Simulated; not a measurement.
A series of calculations on CH$_{7}$BrSi

### Relaxation

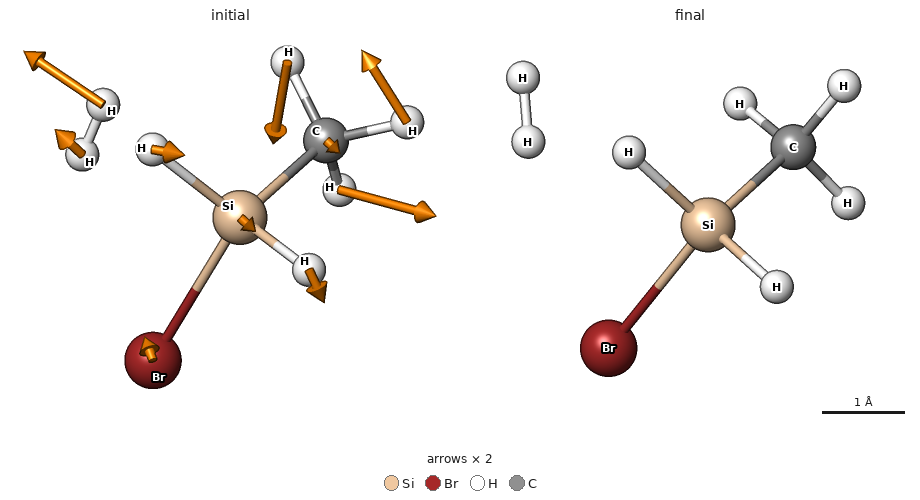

The structure of CH$_{7}$BrSi before (left) and after (right) a relaxation, at one scale. The orange arrows give the displacements, 2 times their true length.

Style: ball-and-stick. Shown from a free direction.

The run was meant to prepare an end point of a later path (reaction) calculation, from a guessed geometry; whether the relaxed structure still is that end point isn't judged here.

Theory: RKS LDA/def2-SVP.

Input file:
```yaml
crystal:
  periodic: [false, false, false]
  atoms:
    - { symbol: Si, position_ang: [-0.877381, -0.259598, -0.363394] }
    - { symbol: Br, position_ang: [0.166007, -1.506504, -1.973106] }
    - { symbol: H, position_ang: [-2.166783, -0.987714, -0.096975] }
    - { symbol: H, position_ang: [-1.180829, 1.075748, -0.983274] }
    - { symbol: C, position_ang: [0.165299, -0.155171, 1.179756] }
    - { symbol: H, position_ang: [1.494825, 0.898016, -1.378944] }
    - { symbol: H, position_ang: [1.241329, 1.366422, -0.904591] }
    - { symbol: H, position_ang: [-0.45959, -0.322263, 2.080113] }
    - { symbol: H, position_ang: [0.952483, -0.9371, 1.1653] }
    - { symbol: H, position_ang: [0.664839, 0.828263, 1.275115] }
basis:
  gaussian: { orbitals: def2-SVP }
hamiltonian:
  xc: lda
relax:
  f_tol: 0.03
  max_steps: 50
```

Command:
```bash
dft run input.yaml --threads 2 --pin off --max-ram 3072MiB --backend cpu --events-out ev --progress --plain --runs-dir out
```

### Describe what moved and what it gained.

After 10 accepted moves (12 points after the start) the energy has fallen by 4.95 kcal/mol. The largest force component goes from 1.9 to 0.023 eV/Å. The line search rejected the trial steps at points 8, 9 of the run, counted from 0. The largest move after the best rigid fit is that of H9, 0.72 Å. Largest moves by element: H 0.72 Å, Br 0.18 Å, Si 0.14 Å, C 0.12 Å. Among the contacts that change: H6–H7 0.713 → 0.786 Å, Si1–Br2 2.288 → 2.232 Å, Si1–C5 1.865 → 1.857 Å. Among the angles between lasting bonds that change: Br2–Si1–H3 104.6° → 106.8°. Among other motions, groups turn about Si1–C5 by about 40°.

Limits of the set-up: the start holds two separate molecules, 2.3 Å apart at their closest, whose relative position is a soft coordinate and is computed without a dispersion correction.

### Relaxation

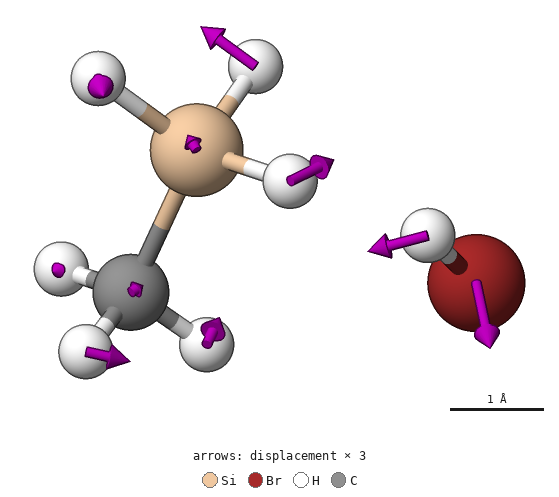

A relaxation of CH₇BrSi. The starting structure is drawn; purple arrows show the displacements, 3 times their true length. The two geometries are superimposed by the best rigid fit.

A ball-and-stick model, seen at a tilt.

The run was meant to prepare an end point of a later path (reaction) calculation, from a guessed geometry; whether the relaxed structure still is that end point isn't judged here.

All numbers below come from RKS LDA/def2-SVP.

Input file:
```yaml
crystal:
  periodic: [false, false, false]
  atoms:
    - { symbol: Si, position_ang: [-0.745972, 0.564561, -0.229057] }
    - { symbol: Br, position_ang: [1.440234, -1.822457, -1.834049] }
    - { symbol: H, position_ang: [-1.52454, -0.530268, -0.905021] }
    - { symbol: H, position_ang: [-1.700996, 1.668409, 0.149793] }
    - { symbol: C, position_ang: [0.182623, -0.052691, 1.266689] }
    - { symbol: H, position_ang: [1.050878, -0.396356, -1.952378] }
    - { symbol: H, position_ang: [0.166676, 1.134, -1.211798] }
    - { symbol: H, position_ang: [-0.505897, -0.509602, 2.007423] }
    - { symbol: H, position_ang: [0.907308, -0.828316, 0.942475] }
    - { symbol: H, position_ang: [0.729887, 0.77282, 1.765923] }
basis:
  gaussian: { orbitals: def2-SVP }
hamiltonian:
  xc: lda
relax:
  f_tol: 0.03
  max_steps: 50
```

Launched with:
```bash
dft run input.yaml --threads 2 --pin off --max-ram 3072MiB --backend cpu --events-out ev --progress --plain --runs-dir out
```

Question: Describe the change and its energy.

Answer: Over 8 accepted moves (10 points after the start) the energy falls by 7.39 kJ/mol. Largest force component: 0.87 eV/Å at the start, 0.01 eV/Å at the end. The line search rejected the trial steps at points 4, 9 of the run, counted from 0. The forces were under the threshold at step 8 (counted from 0), but the run went on from there. Br2 moves most after the best rigid fit: 0.34 Å. By element the largest moves are Br 0.34 Å, H 0.25 Å, Si 0.07 Å, C 0.06 Å. Near-neighbour distances that change, for instance: Si1–H7 1.457 → 1.524 Å, Br2–H6 1.483 → 1.459 Å.

### Path

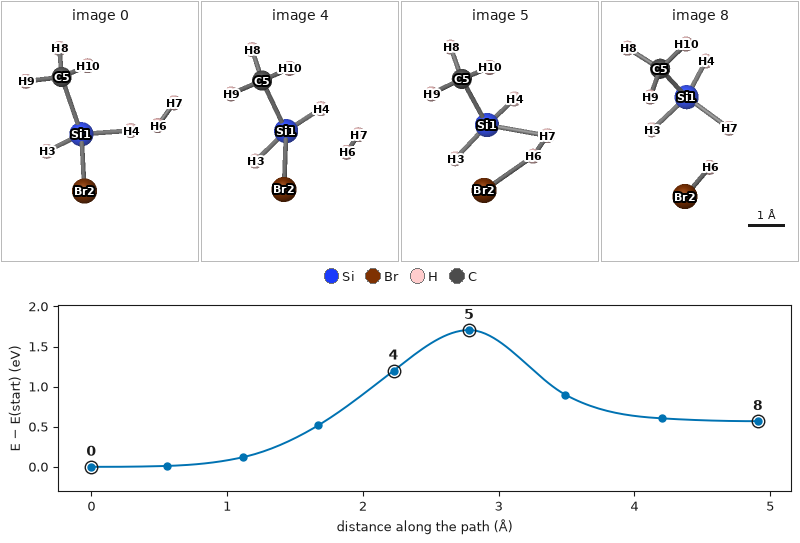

NEB run on CH7BrSi, made up at the start of CH5BrSi and H₂. Images are numbered from 0 (start) to 8 (end). A ball-and-stick model, seen at a tilt.

The calculation used an electronic-structure code, RKS LDA/def2-SVP. Settings: 7 movable images; climbing image; force threshold 0.03 eV/Å; iteration limit 60; starting path through a guess of the saddle point.

> What happens along the path, and what is the barrier?

The energy climbs by 1.71 eV to image 5 and then falls by 1.14 eV, so the end point sits at +0.57 eV. Breaking: H6–H7 (0.79 → 0.92 at the top → 1.63 Å), Si1–Br2 (2.23 → 2.65 at the top → 3.72 Å). Forming: Br2–H6 (2.80 → 1.89 at the top → 1.46 Å), Si1–H7 (3.42 → 1.76 at the top → 1.52 Å). The band converged in 26 iterations. The largest component of the band force went from 3.4 to 0.022 eV/Å. The climbing image converged on the top of the path. Its vibrational analysis gives one imaginary mode (741i cm⁻¹), as a transition state must have.

Limits of the set-up: the start holds two separate molecules, 2.6 Å apart at their closest, whose relative position is a soft coordinate and is computed without a dispersion correction.

Wall times: LDA/def2-SVP relaxation (2 runs, 10 atoms), 6.2 to 7.2 s each; LDA/def2-SVP vibrational analysis, 24 s; LDA/def2-SVP path search (10 atoms), 86 s. They ran on 2 threads of Intel Xeon 6975P-C (Granite Rapids). This isn't a like-for-like benchmark. The hosts were shared with other jobs. The program was a development build.
